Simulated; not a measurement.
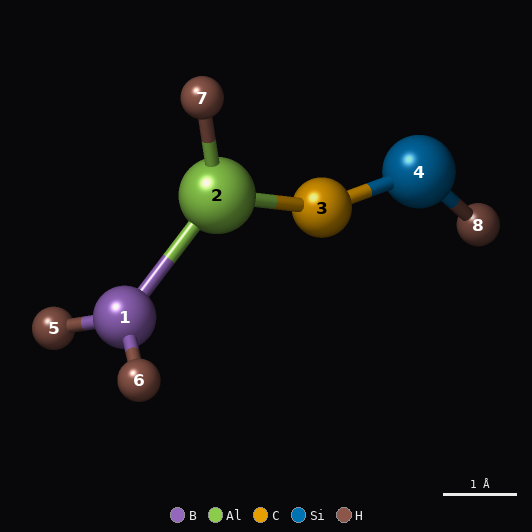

The view is orthographic, and the bar gives the scale. Computed geometry: PBE0-D4/def2-TZVP optimisation. No frequency run is at hand to confirm it as a minimum.

Write Cartesian coordinates in Å in the frame of the picture: x to the right, y up, z towards the viewer, origin at the mean of the atomic positions.

```xyz
8
CH4AlBSi
B   -1.66  -1.06   0.80
Al  -0.38   0.62   0.60
C    1.07   0.45  -0.63
Si   2.41   0.95  -1.45
H   -2.64  -1.22   0.13
H   -1.46  -1.93   1.60
H   -0.58   1.97   1.41
H    3.23   0.22  -2.46
```

Run time: the PBE0-D4/def2-TZVP relaxation behind this (8 atoms in its input) needed 70 s of wall time on 2 threads of Arm Neoverse V2. The host was shared with other jobs. The program was a development build.
